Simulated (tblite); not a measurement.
Geometry relaxation of SiF3

SiF3, multiplicity 2, computed with GFN2-xTB geometry optimisation, gas phase (tblite 0.8.0).

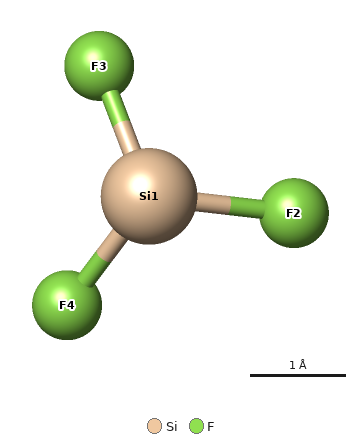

*The starting structure (ball-and-stick view, seen on its broad side; atoms are numbered from 1 in the order of the input).*

Bond lengths as drawn: F–Si 1.59 to 1.62 Å.

The input
```
{"job": {"kind": "relax", "xc": "GFN2-xTB", "basis": "xTB"}, "charge": 0, "multiplicity": 2}
Si    -0.812700     0.046100     0.039800
F     -1.562800    -0.894000    -1.045300
F     -1.346400     1.532900    -0.221600
F     -1.367700    -0.361800     1.474300
```

The first line tells a small driver script what to run in tblite; the rest is the geometry in Å.

Machine: 1 CPU thread, shared host.

Launch command:
```bash
OMP_NUM_THREADS=1 python <driver script> task.json out
```

The program's output
```
step      E/eV     max force
  0    -436.14943    0.894
  1    -436.16285    0.343
  2    -436.16671    0.286
  3    -436.16936    0.315
  4    -436.17332    0.180
  5    -436.17403    0.050
  6    -436.17412    0.022
  7    -436.17414    0.019
  8    -436.17419    0.027
  9    -436.17424    0.027
 10    -436.17428    0.014
 11    -436.17429    0.003
```

Trajectory as extended XYZ (Å, eV, eV/Å), 12 frames, from step=0 to step=11
```
4
Properties=species:S:1:pos:R:3:forces:R:3 step=0 energy=-436.14943
Si   -0.8127    0.0461    0.0398   -0.2160  -0.1620  -0.5750
F    -1.5628   -0.8940   -1.0453    0.2870   0.5420   0.6510
F    -1.3464    1.5329   -0.2216    0.0190  -0.4060   0.0710
F    -1.3677   -0.3618    1.4743   -0.0900   0.0250  -0.1460
4
Properties=species:S:1:pos:R:3:forces:R:3 step=1 energy=-436.16285
Si   -0.8158    0.0438    0.0316    0.0710  -0.0320  -0.0580
F    -1.5587   -0.8863   -1.0360    0.0210   0.2150   0.2660
F    -1.3461    1.5271   -0.2206   -0.0430  -0.2260   0.0270
F    -1.3690   -0.3614    1.4722   -0.0490   0.0420  -0.2350
4
Properties=species:S:1:pos:R:3:forces:R:3 step=2 energy=-436.16671
Si   -0.8148    0.0428    0.0292    0.2620   0.0460   0.1050
F    -1.5577   -0.8806   -1.0291   -0.1180   0.0230   0.0440
F    -1.3470    1.5215   -0.2199   -0.0790  -0.0840  -0.0010
F    -1.3702   -0.3605    1.4669   -0.0660   0.0150  -0.1480
4
Properties=species:S:1:pos:R:3:forces:R:3 step=3 energy=-436.16936
Si   -0.8096    0.0430    0.0291    0.2940   0.0430   0.1040
F    -1.5590   -0.8768   -1.0242   -0.1370  -0.0360  -0.0240
F    -1.3488    1.5168   -0.2195   -0.0840   0.0020  -0.0160
F    -1.3721   -0.3598    1.4617   -0.0720  -0.0090  -0.0630
4
Properties=species:S:1:pos:R:3:forces:R:3 step=4 energy=-436.17332
Si   -0.7939    0.0437    0.0298    0.1760   0.0170   0.0320
F    -1.5640   -0.8699   -1.0148   -0.0810  -0.0600  -0.0540
F    -1.3541    1.5083   -0.2191   -0.0480   0.0820  -0.0290
F    -1.3776   -0.3589    1.4512   -0.0480  -0.0390   0.0500
4
Properties=species:S:1:pos:R:3:forces:R:3 step=5 energy=-436.17403
Si   -0.7873    0.0441    0.0301    0.0450   0.0110   0.0060
F    -1.5663   -0.8686   -1.0125   -0.0220  -0.0230  -0.0130
F    -1.3562    1.5070   -0.2194   -0.0090   0.0440  -0.0220
F    -1.3798   -0.3592    1.4489   -0.0140  -0.0310   0.0280
4
Properties=species:S:1:pos:R:3:forces:R:3 step=6 energy=-436.17412
Si   -0.7862    0.0443    0.0302   -0.0020   0.0100   0.0030
F    -1.5668   -0.8689   -1.0126   -0.0010  -0.0020   0.0110
F    -1.3565    1.5076   -0.2198    0.0040   0.0150  -0.0160
F    -1.3801   -0.3598    1.4492   -0.0010  -0.0220   0.0020
4
Properties=species:S:1:pos:R:3:forces:R:3 step=7 energy=-436.17414
Si   -0.7863    0.0445    0.0303   -0.0120   0.0100   0.0030
F    -1.5668   -0.8691   -1.0125    0.0030   0.0040   0.0170
F    -1.3564    1.5081   -0.2202    0.0060   0.0050  -0.0130
F    -1.3801   -0.3603    1.4495    0.0020  -0.0180  -0.0070
4
Properties=species:S:1:pos:R:3:forces:R:3 step=8 energy=-436.17419
Si   -0.7865    0.0452    0.0306   -0.0230   0.0080   0.0040
F    -1.5669   -0.8693   -1.0120    0.0080   0.0120   0.0230
F    -1.3561    1.5092   -0.2212    0.0080  -0.0100  -0.0080
F    -1.3801   -0.3618    1.4496    0.0060  -0.0100  -0.0190
4
Properties=species:S:1:pos:R:3:forces:R:3 step=9 energy=-436.17424
Si   -0.7866    0.0463    0.0311   -0.0250   0.0050   0.0030
F    -1.5671   -0.8693   -1.0106    0.0100   0.0140   0.0210
F    -1.3557    1.5104   -0.2228    0.0080  -0.0180  -0.0020
F    -1.3802   -0.3641    1.4494    0.0070  -0.0010  -0.0230
4
Properties=species:S:1:pos:R:3:forces:R:3 step=10 energy=-436.17428
Si   -0.7867    0.0473    0.0316   -0.0140   0.0010   0.0010
F    -1.5672   -0.8690   -1.0089    0.0060   0.0080   0.0100
F    -1.3555    1.5110   -0.2242    0.0040  -0.0120   0.0020
F    -1.3803   -0.3661    1.4487    0.0040   0.0030  -0.0130
4
Properties=species:S:1:pos:R:3:forces:R:3 step=11 energy=-436.17429
Si   -0.7867    0.0476    0.0317   -0.0030   0.0000   0.0000
F    -1.5672   -0.8688   -1.0083    0.0010   0.0020   0.0020
F    -1.3554    1.5109   -0.2245    0.0010  -0.0030   0.0010
F    -1.3803   -0.3665    1.4482    0.0010   0.0010  -0.0030
```

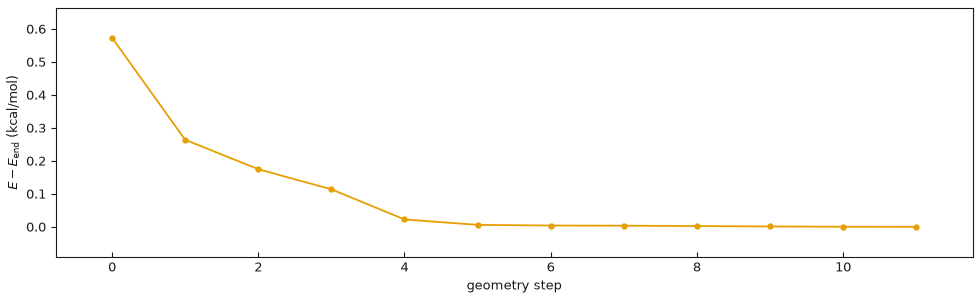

*Progress of the relaxation, step by step (steps are counted from 0).*

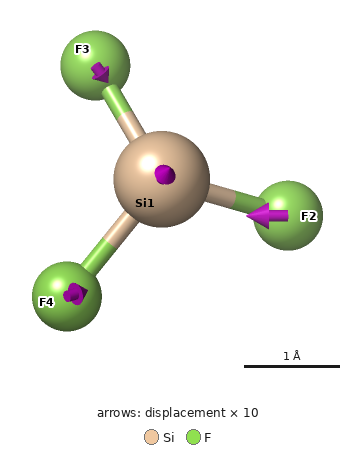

*The starting structure with the displacements as pink arrows, magnified 10 times (ball-and-stick view, seen at a tilt). The two geometries are laid on each other by the best rigid fit.*

The energy falls by 0.57 kcal/mol in 11 geometry steps. The largest force component goes from 0.65 to 0.003 eV/Å. The largest move after the best rigid fit is that of F2, 0.045 Å. By element the largest moves are F 0.045 Å, Si 0.027 Å. Among the contacts that change: Si1–F2 1.620 → 1.591 Å, Si1–F3 1.601 → 1.591 Å. Among the angles that change: F2–Si1–F4 107.1° → 104.4°. (Atoms are counted from 1 in the order of the input.)

Summary

```json
{"quantity": "outcome", "value": "converged"}
{"quantity": "total energy", "value": "−436.1743 eV"}
{"quantity": "peak memory", "value": "0.36 GiB"}
```

Time and hardware: the GFN2-xTB geometry optimisation behind this (4 atoms in its input) took 0.05 s of wall time on one thread of Arm Neoverse N1. The machine was shared with other jobs.
